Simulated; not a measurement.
# BaMn2Sb2: a series of runs, part 2 of 2

Runs on BaMn2Sb2, each read by itself: gap and moments.

DFT PBEsol, scalar-relativistic, plane waves, PAW. The steps go on from the part before.

## Step 4: Stripe

Input file input.yaml:

```yaml
crystal:
  lattice:
    - [4.397, 4.397, 0.0]
    - [4.397, -4.397, 0.0]
    - [0.0, 0.0, 14.33]
  atoms:
    - { symbol: Ba, position: [0.0, 0.0, 0.0] }
    - { symbol: Ba, position: [0.0, 0.5, 0.5] }
    - { symbol: Ba, position: [0.5, 0.0, 0.5] }
    - { symbol: Ba, position: [0.5, 0.5, 0.0] }
    - { symbol: Mn, position: [0.25, 0.25, 0.75], spin: 4.0 }
    - { symbol: Mn, position: [0.25, 0.75, 0.25], spin: 4.0 }
    - { symbol: Mn, position: [0.75, 0.25, 0.25], spin: -4.0 }
    - { symbol: Mn, position: [0.75, 0.75, 0.75], spin: -4.0 }
    - { symbol: Mn, position: [0.25, 0.25, 0.25], spin: 4.0 }
    - { symbol: Mn, position: [0.25, 0.75, 0.75], spin: 4.0 }
    - { symbol: Mn, position: [0.75, 0.25, 0.75], spin: -4.0 }
    - { symbol: Mn, position: [0.75, 0.75, 0.25], spin: -4.0 }
    - { symbol: Sb, position: [0.0, 0.0, 0.3642] }
    - { symbol: Sb, position: [0.0, 0.5, 0.8642] }
    - { symbol: Sb, position: [0.5, 0.0, 0.8642] }
    - { symbol: Sb, position: [0.5, 0.5, 0.3642] }
    - { symbol: Sb, position: [0.0, 0.0, 0.6358] }
    - { symbol: Sb, position: [0.0, 0.5, 0.1358] }
    - { symbol: Sb, position: [0.5, 0.0, 0.1358] }
    - { symbol: Sb, position: [0.5, 0.5, 0.6358] }
magnetization:
  spin_polarized: true
scf:
  occupations: { method: gaussian, width: 0.05 }
output:
  forces: true
  stress: true
  populations: true
  write_density: true
  write_potential: true
  elf: true
  volumetric_format: npy
hamiltonian:
  xc: pbesol
kpoints:
  mp_grid: { grid: [6, 6, 3] }
```

Command:

```
$ dft run input.yaml --threads 4 --pin off --max-ram 10240MiB --backend cpu --events-out ev --progress --plain --runs-dir out
```

The program printed:

```text
Warning: RAYON_NUM_THREADS=4 ignored (pool sized by the plan → 4); use --threads N
Engine: dft, x86_64-unknown-linux-gnu
Pseudopotentials: kind: paw
Pseudopotential: Ba, paw, valence charge 10, recommended cutoff 420 eV (normal), Ba.paw
Pseudopotential: Mn, paw, valence charge 15, recommended cutoff 420 eV (normal), Mn.paw
Pseudopotential: Sb, paw, valence charge 15, recommended cutoff 420 eV (normal), Sb.paw
Functional definition: PBEsol
  exchange = pbesol_x
  correlation = pbesol_c
Crystal: 20 atoms, lattice volume = 554.101 Å³
Basis set: ecut = 420 eV, 10851 PW (Γ), exchange–correlation on 90×90×192 points (8 copies of the dense FFT grid, shifted against one another)
Bands: 188, of which v1, the nominal top of the filled ones, is band 140 counted from 1 (139 counted from 0)
Symmetry: 16 space group operations
Space group: Cmme (ITA 67), of the structure as read, at distance tolerance 8.2e-5 Å
Magnetic group: BNS 67.510 (UNI 608), of the structure as read, at distance tolerance 8.2e-5 Å
k-points: 32 of 108
Non-local potential: Ba, projectors of the file, l = 0: 3, l = 1: 2, l = 2: 2, l = 3: 2
Non-local potential: Mn, projectors of the file, l = 0: 3, l = 1: 2, l = 2: 3, l = 3: 1
Non-local potential: Sb, projectors of the file, l = 0: 2, l = 1: 2, l = 2: 2, l = 3: 2
PAW form: soft (Blöchl's): semilocal exchange-correlation on the pseudo side does not see the compensation charge
PAW frozen core: Ba, regenerated for the run's functional, and the local potential with it (the file was generated under x = pbe(κ = 0.804, μ = 0.2195149727645171), c = pbe(β = 0.06672455060314922))
PAW frozen core: Mn, regenerated for the run's functional, and the local potential with it (the file was generated under x = pbe(κ = 0.804, μ = 0.2195149727645171), c = pbe(β = 0.06672455060314922))
PAW frozen core: Sb, regenerated for the run's functional, and the local potential with it (the file was generated under x = pbe(κ = 0.804, μ = 0.2195149727645171), c = pbe(β = 0.06672455060314922))
PAW one-centre angular grid: Ba, 194 points (default); XC on 64 Gauss nodes
PAW one-centre angular grid: Mn, 590 points (default); XC on 64 Gauss nodes
PAW one-centre angular grid: Sb, 590 points (default); XC on 64 Gauss nodes
Initial density: superposition of atomic densities (chi_scale 0.1, normalization cell, long waves kept (reshape's long-wave potential 0.03 eV rms))
Starting moments: Σ|m| = 32 μB on 8 of 20 sites
Starting magnetic order: antiferromagnet; a translation exchanges its spin sublattices: spin-degenerate at every k-point
Initial wavefunctions: pseudopotential atomic-orbital guess
Functional: x = pbesol(κ = 0.804, μ = 0.12345679012345678), c = pbesol(β = 0.046)
the translation (0.5, 0, 0.5) carries every atom to within crystal.symmetry.tolerance of an atom of its element with the starting moment reversed, but both spin channels are solved: the dense FFT box has an odd point count along it
SCF iter   1: F=—  HF=-105670.249288 eV  |F-HF|=—  |Δ(HF+E_count)|=         —  Δρ=2.05e-2 (↑2.05e-2 ↓2.05e-2)  dr2=1.35e1  dr2_m=6.57e-1  M=-0.000 μB ∫|m|=33.477 μB  β_m=0.30  ethr=3.10e-3  ⟨swp⟩=6.5  Hψ=50471  notcnv=0  defer=906
Mixer restart at iter 1: flushing history
preconditioner: auto → Kerker (q_TF=auto, 2.435 Å⁻¹)  [metal: Δε(μ)=0.025 eV  Ē_g=7.860 eV  σ=0.050 eV  W_gap=0.27  n_scr=158 (ndim 8)  ℏωp=17.8 eV  f_vac=0.000  D(μ)=6.78/eV (n_scr^D=30)]
spin=Collinear: Kerker preconditioning applied to the charge; magnetization (m = ρ↑ − ρ↓) channel mixes plain (no charge-response kernel on spin).
SCF iter   2: F=—  HF=-105670.217619 eV  |F-HF|=—  |Δ(HF+E_count)|=   3.17e-2  Δρ=1.34e-2 (↑1.34e-2 ↓1.34e-2)  dr2=6.94e0  dr2_m=2.03e-1  M=0.000 μB ∫|m|=33.327 μB  β_m=0.58  ethr=3.10e-3  ⟨swp⟩=2.0  Hψ=14290  notcnv=0  defer=2636
SCF iter   3: F=—  HF=-105670.742878 eV  |F-HF|=—  |Δ(HF+E_count)|=   5.25e-1  Δρ=4.31e-3 (↑4.31e-3 ↓4.31e-3)  dr2=5.55e-1  dr2_m=1.42e-2  M=0.000 μB ∫|m|=33.025 μB  β_m=0.73  ethr=2.48e-3  ⟨swp⟩=3.4  Hψ=23266  notcnv=0  defer=2636
SCF iter   4: F=—  HF=-105670.784711 eV  |F-HF|=—  |Δ(HF+E_count)|=   4.18e-2  Δρ=4.30e-3 (↑4.30e-3 ↓4.30e-3)  dr2=1.49e-1  dr2_m=3.67e-2  M=-0.000 μB ∫|m|=32.891 μB  β_m=0.67  ethr=1.98e-4  ⟨swp⟩=3.3  Hψ=23772  notcnv=0  defer=2616
SCF iter   5: F=—  HF=-105670.741782 eV  |F-HF|=—  |Δ(HF+E_count)|=   4.29e-2  Δρ=7.60e-4 (↑7.60e-4 ↓7.60e-4)  dr2=1.35e-2  dr2_m=7.06e-5  M=0.000 μB ∫|m|=32.957 μB  β_m=0.81  ethr=5.32e-5  ⟨swp⟩=2.0  Hψ=20966  notcnv=0  defer=2616
SCF iter   6: F=—  HF=-105670.750686 eV  |F-HF|=—  |Δ(HF+E_count)|=   8.90e-3  Δρ=4.50e-4 (↑4.49e-4 ↓4.50e-4)  dr2=5.25e-3  dr2_m=2.84e-4  M=0.000 μB ∫|m|=33.013 μB  β_m=0.90  ethr=4.82e-6  ⟨swp⟩=2.2  Hψ=20797  notcnv=0  defer=2616
SCF iter   7: F=—  HF=-105670.751298 eV  |F-HF|=—  |Δ(HF+E_count)|=   6.11e-4  Δρ=1.70e-4 (↑1.69e-4 ↓1.70e-4)  dr2=5.77e-4  dr2_m=7.94e-6  M=0.000 μB ∫|m|=33.028 μB  β_m=0.89  ethr=1.88e-6  ⟨swp⟩=2.0  Hψ=18151  notcnv=0  defer=2616
SCF iter   8: F=—  HF=-105670.751371 eV  |F-HF|=—  |Δ(HF+E_count)|=   7.32e-5  Δρ=7.40e-5 (↑7.34e-5 ↓7.40e-5)  dr2=8.59e-5  dr2_m=8.72e-6  M=-0.000 μB ∫|m|=33.022 μB  β_m=0.94  ethr=2.06e-7  ⟨swp⟩=2.0  Hψ=19079  notcnv=0  defer=2616
SCF iter   9: F=—  HF=-105670.751398 eV  |F-HF|=—  |Δ(HF+E_count)|=   2.74e-5  Δρ=1.36e-5 (↑1.36e-5 ↓1.14e-5)  dr2=4.32e-6  dr2_m=8.44e-8  M=0.000 μB ∫|m|=33.018 μB  β_m=0.97  ethr=3.07e-8  ⟨swp⟩=2.0  Hψ=19506  notcnv=0  defer=2616
SCF iter  10: F=—  HF=-105670.751398 eV  |F-HF|=—  |Δ(HF+E_count)|=   3.01e-8  Δρ=7.60e-6 (↑5.53e-6 ↓7.60e-6)  dr2=1.06e-6  dr2_m=4.21e-8  M=-0.000 μB ∫|m|=33.017 μB  β_m=0.99  ethr=1.54e-9  ⟨swp⟩=2.0  Hψ=20695  notcnv=0  defer=2616
SCF iter  11: F=—  HF=-105670.751398 eV  |F-HF|=—  |Δ(HF+E_count)|=   8.46e-8  Δρ=7.83e-6 (↑7.23e-6 ↓7.83e-6)  dr2=9.80e-7  dr2_m=3.39e-8  M=0.000 μB ∫|m|=33.017 μB  β_m=0.77  ethr=3.80e-10  ⟨swp⟩=2.0  Hψ=20908  notcnv=0  defer=2616
SCF iter  12: F=—  HF=-105670.751398 eV  |F-HF|=—  |Δ(HF+E_count)|=   1.53e-7  Δρ=1.51e-6 (↑1.37e-6 ↓1.51e-6)  dr2=5.56e-8  dr2_m=3.29e-9  M=-0.000 μB ∫|m|=33.017 μB  β_m=0.89  ethr=3.50e-10  ⟨swp⟩=2.0  Hψ=20112  notcnv=0  defer=2616
SCF iter  13: F=-105670.751398 eV  HF=-105670.751398 eV  |F-HF|=5.27e-9  |Δ(HF+E_count)|=   1.95e-9  Δρ=6.90e-7 (↑6.90e-7 ↓6.39e-7)  dr2=9.35e-9  dr2_m=1.59e-9  M=0.000 μB ∫|m|=33.017 μB  ethr=1.98e-11  ⟨swp⟩=18.0  Hψ=117276  notcnv=0
SCF 1 converged in 13 iterations: F = -105670.751398 eV  dr2 = 9.35e-9
WARN: an SCF from antiferromagnetic starting moments (0.00, 0.00, 0.00, 0.00, 4.00, 4.00, 4.00, 4.00, -4.00, -4.00, -4.00, -4.00, 0.00, 0.00, 0.00, 0.00, 0.00, 0.00, 0.00, 0.00 Bohr magnetons, atom by atom) was not made, by what the run has read of turns of its moments that order reads lower: the deck asks for what bars it, or types moments that do (magnetization.spin_polarized, in the input reference, names some of the keys), or the run goes by scf.lower_state_search: light, the default, which as a rule tries one only behind a close that has lost an order of both signs, or on which an open d or half-filled 4f shell of a PAW file has lost a moment that was set nearer to Hund's than to what is left; or, under a Hubbard U, one that names an f shell that the input leaves bare beside given moments, or a larger moment for a shell of low spin that is given one. standard, with a start from the atoms, tries one behind each close (in a relaxation, ahead of its steps or at their end). To set out from that order, type those moments (crystal.atoms[].spin; where shells were raised to Hund's moment, beside crystal.symmetry.detect: false) under scf.lower_state_search: light. The bands of the close that named these starting moments, or of the one ahead of a search that led to it (under cold or Methfessel-Paxton smearing those of the Gaussian ahead of it) read a cost of -1252.15 meV for the turn to them, carried on from a small turn (-1252.15 by the pairs of d shells alone)
SCF converged after 13 iterations
Magnetization: 0.0000 μB (140.0000 up, 140.0000 down)
Absolute magnetization: 33.0510 μB (∫|ρ↑−ρ↓|, with the PAW one-centre terms)
Spin contamination: 16.9326 ħ² per cell (⟨S²⟩ above its minimum at these occupations)
Per-site moments (μB) at R_I (Å): [(-1.2506359398453311e-8, 1.5130247520563653), (-1.2506359100287712e-8, 1.5130247520563653), (-1.2506359582681694e-8, 1.5130247520563653), (-1.2506359307159652e-8, 1.5130247520563653), (3.7690735308005423, 1.130542677389619), (3.7690735308005423, 1.130542677389619), (-3.769073377881839, 1.130542677389619), (-3.769073377881839, 1.130542677389619), (3.7690735308005423, 1.130542677389619), (3.7690735308005423, 1.130542677389619), (-3.769073377881839, 1.130542677389619), (-3.769073377881839, 1.130542677389619), (-2.5031436112812276e-8, 1.130542677389619), (-2.503143575173762e-8, 1.130542677389619), (-2.5031435813121686e-8, 1.130542677389619), (-2.503143570071105e-8, 1.130542677389619), (-2.503143560847451e-8, 1.130542677389619), (-2.503143553145769e-8, 1.130542677389619), (-2.5031435908044748e-8, 1.130542677389619), (-2.503143613818014e-8, 1.130542677389619)]
Free energy (F): -105670.751398 eV
Harris-Foulkes:  -105670.751398 eV  (|F-HF|=5.27e-9)
Internal energy: -105670.747169 eV  (E = F + TS)
E sigma→0 (E₀):  -105670.749284 eV
Entropy (-TS):   -0.004229 eV (-0.211 meV/atom)
Fermi energy:    10.000188 eV
--- Per-component energies (eV) ---
  E_band       = -3943.206184
  E_kinetic    = 4746.072947
  E_local      = -39225.045491  (includes V_loc(G=0)·N_el)
  E_nonlocal   = 5161.982708
  E_hartree    = 17198.118754
  E_xc         = -2652.376832
  E_vxc        = -2452.853210  (∫ρ·V_xc dr)
  E_paw        = -66776.318201  (= ΣΔE_a)
  E_vpaw       = -6569.610649  (= ΣTr[D̂ρ^β])
  E_aug_tail   = -0.000098  (compensation charges beyond the density's cutoff)
  E_ewald      = -24127.798747
  E_core_change = 4.617791  (= ΣΔE_core)
  E_smearing   = -0.004229  (= −TS)
  E_closure    = 0.000000  (closes the sum)
  Σ components = -105670.751398   (vs F -105670.751398, Δ=0.00e0)
--- Forces (eV/Å), atoms counted from 1 ---
  atom   1  Ba    -0.00000043    -0.00000043     0.00000000
  atom   2  Ba    -0.00000043    -0.00000043     0.00000000
  atom   3  Ba     0.00000043     0.00000043    -0.00000000
  atom   4  Ba     0.00000043     0.00000043    -0.00000000
  atom   5  Mn    -0.00000000    -0.00000000    -0.00000000
  atom   6  Mn    -0.00000000    -0.00000000    -0.00000000
  atom   7  Mn     0.00000000     0.00000000     0.00000000
  atom   8  Mn     0.00000000     0.00000000     0.00000000
  atom   9  Mn     0.00000000     0.00000000    -0.00000000
  atom  10  Mn     0.00000000     0.00000000    -0.00000000
  atom  11  Mn     0.00000000     0.00000000     0.00000000
  atom  12  Mn     0.00000000     0.00000000     0.00000000
  atom  13  Sb    -0.00000015    -0.00000015    -0.32592932
  atom  14  Sb    -0.00000015    -0.00000015    -0.32592932
  atom  15  Sb     0.00000015     0.00000015    -0.32592932
  atom  16  Sb     0.00000015     0.00000015    -0.32592932
  atom  17  Sb    -0.00000015    -0.00000015     0.32592932
  atom  18  Sb    -0.00000015    -0.00000015     0.32592932
  atom  19  Sb     0.00000015     0.00000015     0.32592932
  atom  20  Sb     0.00000015     0.00000015     0.32592932
  max |Σ_I F_I| component: 1.67e-16 eV/Å
--- Stress (GPa, compression-positive) ---
       -3.045909      -0.607401       0.000000
       -0.607401      -3.045909       0.000000
        0.000000       0.000000      -3.438788
  P = ⅓ Tr σ = -3.1769 GPa (-31.769 kbar)
--- Band table (eV; the first three rows and the last of 64) ---
  k-point 0 ↑: bands = ["-70.9953", "-70.9953", "-70.9928", "-70.9928", "-66.9911", "-66.9911", "-66.9883", "-66.9882", "-39.8976", "-39.8976", "-39.8945", "-39.8945", "-39.8699", "-39.8699", "-39.8667", "-39.8667", "-39.8649", "-39.8649", "-39.8294", "-39.8294", "-35.9477", "-35.9477", "-35.9470", "-35.9470", "-35.9438", "-35.9437", "-35.9430", "-35.9430", "-35.9351", "-35.9350", "-35.8925", "-35.8925", "-18.3362", "-18.3360", "-18.3331", "-18.3330", "-18.2984", "-18.2963", "-18.2953", "-18.2952", "-18.2943", "-18.2938", "-18.2931", "-18.2930", "-18.2849", "-18.2837", "-18.2822", "-18.2812", "-18.2808", "-18.2802", "-18.2793", "-18.2788", "-18.2763", "-18.2757", "-18.2754", "-18.2751", "-18.2738", "-18.2725", "-18.2724", "-18.2721", "-18.2716", "-18.2713", "-18.2713", "-18.2710", "-18.2705", "-18.2702", "-18.2676", "-18.2675", "-18.2563", "-18.2556", "-18.2530", "-18.2528", "-18.2526", "-18.2516", "-18.2246", "-18.2243", "-3.7107", "-3.7090", "-3.6927", "-3.6910", "-3.6158", "-3.5925", "-3.4428", "-3.4428", "-3.4303", "-3.4303", "-3.4116", "-3.4116", "-0.2637", "0.1723", "0.5614", "0.9043", "0.9049", "1.1384", "1.2520", "1.2528", "5.2727", "5.4759", "5.5170", "5.7022", "5.7234", "6.0926", "6.3828", "6.6061", "6.6467", "6.7530", "6.7767", "6.8010", "6.8435", "7.0810", "7.0851", "7.0973", "7.1832", "7.2797", "7.3125", "7.3230", "7.3312", "7.3431", "7.4015", "7.5531", "7.5602", "7.5937", "7.7403", "7.9525", "8.1846", "8.2747", "8.3393", "8.4225", "8.4335", "8.4422", "8.4848", "8.5652", "8.7108", "8.7224", "8.7659", "8.7954", "8.9748", "9.5388", "9.5653", "9.6315", "9.9956", "10.0294", "10.0847", "10.1854", "10.3335", "10.3959", "10.4480", "10.6506", "11.1521", "11.2205", "11.2378", "11.2592", "11.2830", "11.3143", "11.3940", "11.5058", "11.7256", "11.7947", "11.8166", "12.0421", "12.0991", "12.1293", "12.2335", "12.7383", "12.8687", "12.8765", "13.0202", "13.0721", "13.1585", "13.4772", "13.5572", "13.5824", "13.6050", "13.8958", "13.9167", "13.9919", "14.0239", "14.0345", "14.2042", "14.4630", "14.4805", "14.5114", "14.6040", "14.6571", "14.7021", "14.7212", "14.7911", "14.8098"]
[... 3 lines left out ...]
--- Löwdin populations: 20 sites ---
  site symbol       q [e]    m [muB]
     0     Ba      8.4327     0.0000
     1     Ba      8.4327     0.0000
     2     Ba      8.4327     0.0000
     3     Ba      8.4327     0.0000
     4     Mn     14.3088     4.0148
     5     Mn     14.3088     4.0148
     6     Mn     14.3088    -4.0148
     7     Mn     14.3088    -4.0148
     8     Mn     14.3088     4.0148
     9     Mn     14.3088     4.0148
    10     Mn     14.3088    -4.0148
    11     Mn     14.3088    -4.0148
    12     Sb     16.1045    -0.0000
    13     Sb     16.1045    -0.0000
    14     Sb     16.1045    -0.0000
    15     Sb     16.1045    -0.0000
    16     Sb     16.1045    -0.0000
    17     Sb     16.1045    -0.0000
    18     Sb     16.1045    -0.0000
    19     Sb     16.1045    -0.0000
  spilling = 0.010582 (of n_electrons = 280.000000)
```

Caution: the run may have ended on a state that is not the lowest.

Run time: 2.9 min. Hardware: 4 threads of Intel Xeon Platinum 8375C at 2.90GHz (Ice Lake), shared host; peak memory 5.4 GiB.

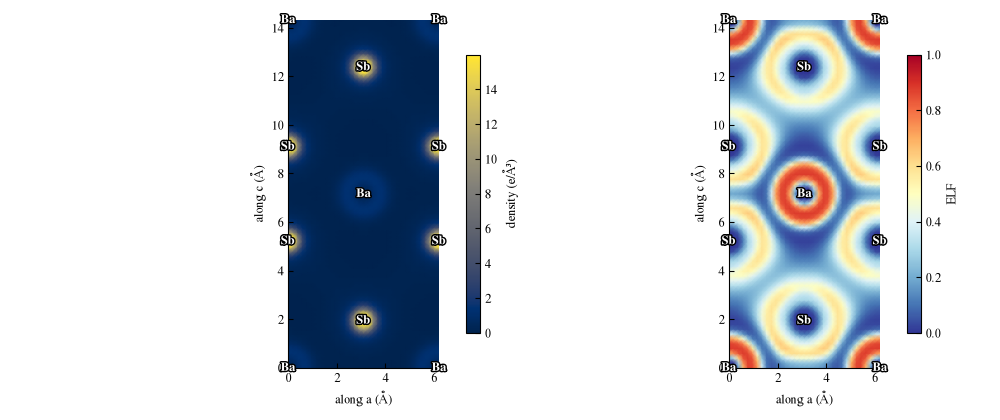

Density (left) and ELF (right) in a lattice plane of the grid's cell (edges 6.22 and 14.33 Å, at 0.000 of the third edge), which holds Ba and Sb. Only atoms in the plane are labelled; the density scale stops at 15.99 e/Å³. Both are smooth fields of the valence electrons: close to the nuclei they are not physical.

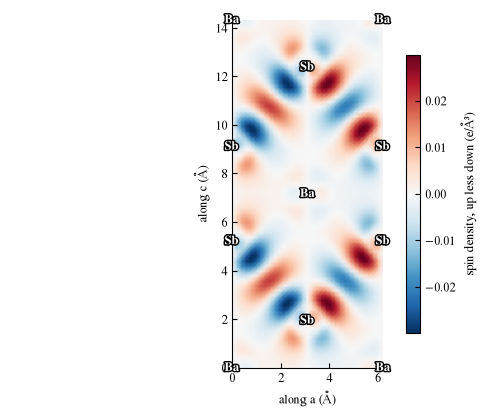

Spin density in a lattice plane of the grid's cell (edges 6.22 and 14.33 Å, at 0.000 of the third edge), which holds Ba and Sb.

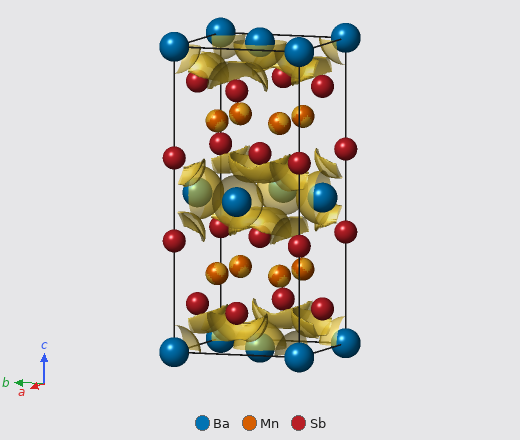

Surface of ELF = 0.61, drawn in one cell.

Maxima of ELF outside the ion cores: 0.67 beside Sb, off the lines to its neighbours, 1.5 Å from Sb.

## Step 5: Fm

input.yaml, as its differences from that of step 4:

```diff
@@ -12,8 +12,8 @@
     - { symbol: Mn, position: [0.25, 0.75, 0.25], spin: 4.0 }
-    - { symbol: Mn, position: [0.75, 0.25, 0.25], spin: -4.0 }
-    - { symbol: Mn, position: [0.75, 0.75, 0.75], spin: -4.0 }
+    - { symbol: Mn, position: [0.75, 0.25, 0.25], spin: 4.0 }
+    - { symbol: Mn, position: [0.75, 0.75, 0.75], spin: 4.0 }
     - { symbol: Mn, position: [0.25, 0.25, 0.25], spin: 4.0 }
     - { symbol: Mn, position: [0.25, 0.75, 0.75], spin: 4.0 }
-    - { symbol: Mn, position: [0.75, 0.25, 0.75], spin: -4.0 }
-    - { symbol: Mn, position: [0.75, 0.75, 0.25], spin: -4.0 }
+    - { symbol: Mn, position: [0.75, 0.25, 0.75], spin: 4.0 }
+    - { symbol: Mn, position: [0.75, 0.75, 0.25], spin: 4.0 }
     - { symbol: Sb, position: [0.0, 0.0, 0.3642] }
@@ -34,6 +34,2 @@
   populations: true
-  write_density: true
-  write_potential: true
-  elf: true
-  volumetric_format: npy
 hamiltonian:
```

Command:

```
$ dft run input.yaml --threads 4 --pin off --max-ram 10240MiB --backend cpu --events-out ev --progress --plain --runs-dir out
```

The program printed, shortened:

```text
Warning: RAYON_NUM_THREADS=4 ignored (pool sized by the plan → 4); use --threads N
[...]
[... 5 set-up lines as earlier in the session ...]
[...]
Crystal: 20 atoms, lattice volume = 554.101 Å³
Basis set: ecut = 420 eV, 10851 PW (Γ), exchange–correlation on 90×90×192 points (8 copies of the dense FFT grid, shifted against one another)
Bands: 188, of which v1, the nominal top of the filled ones, is band 140 counted from 1 (139 counted from 0)
Symmetry: 64 space group operations
Space group: I4/mmm (ITA 139), of the structure as read, at distance tolerance 8.2e-5 Å
Magnetic group: BNS 139.531 (UNI 1191), of the structure as read, at distance tolerance 8.2e-5 Å
k-points: 20 of 108
[...]
Starting moments: Σ|m| = 32 μB on 8 of 20 sites
[...]
WARN: an SCF from antiferromagnetic starting moments (0.00, 0.00, 0.00, 0.00, -4.00, -4.00, -4.00, -4.00, 4.00, 4.00, 4.00, 4.00, 0.00, 0.00, 0.00, 0.00, 0.00, 0.00, 0.00, 0.00 Bohr magnetons, atom by atom) was not made, by what the run has read of turns of its moments that order reads [...]
  atom   7  Mn     0.00000000     0.00000000    -0.00000000
  atom   8  Mn     0.00000000     0.00000000    -0.00000000
[...]
--- Stress (GPa, compression-positive) ---
       -3.025007      -0.000000      -0.000000
       -0.000000      -3.025007       0.000000
       -0.000000      -0.000000      -4.801425
  P = ⅓ Tr σ = -3.6171 GPa (-36.171 kbar)
--- Band table (eV; the first three rows and the last of 40) ---
[...]
--- Löwdin populations: 20 sites ---
  site symbol       q [e]    m [muB]
     0     Ba      8.4571     0.0040
     1     Ba      8.4571     0.0040
     2     Ba      8.4571     0.0040
     3     Ba      8.4571     0.0040
     4     Mn     14.3289     3.9455
     5     Mn     14.3289     3.9455
     6     Mn     14.3289     3.9455
     7     Mn     14.3289     3.9455
     8     Mn     14.3289     3.9455
     9     Mn     14.3289     3.9455
    10     Mn     14.3289     3.9455
    11     Mn     14.3289     3.9455
    12     Sb     16.0248    -0.0541
    13     Sb     16.0248    -0.0541
    14     Sb     16.0248    -0.0541
    15     Sb     16.0248    -0.0541
    16     Sb     16.0248    -0.0541
    17     Sb     16.0248    -0.0541
    18     Sb     16.0248    -0.0541
    19     Sb     16.0248    -0.0541
  spilling = 0.011936 (of n_electrons = 280.000000)
```

Caution: the run may have ended on a state that is not the lowest.

Wall time 91 s (4 threads of Intel Xeon Platinum 8375C at 2.90GHz (Ice Lake), shared host); peak memory 4.2 GiB.

## Step 6: The runs at a glance

What follows sums up all 2 parts.

| step | level | volume (Å³/atom) | pressure (GPa) | gap on the mesh (eV) | largest spin moment (μB) | time |
| --- | --- | --- | --- | --- | --- | --- |
| 2 | PBEsol, scalar-relativistic | 27.705 | -3.6 | metal | 3.77 | 1.7 min |
| 3 | PBEsol, scalar-relativistic | 27.705 | -3.4 | metal | 3.76 | 1.9 min |
| 4 | PBEsol, scalar-relativistic | 27.705 | -3.2 | metal | 3.77 | 2.9 min |
| 5 | PBEsol, scalar-relativistic | 27.705 | -3.6 | metal | 3.71 | 91 s |

Each row holds for the state that its run reached, which need not be the ground state, so the rows aren't joined into a trend here.
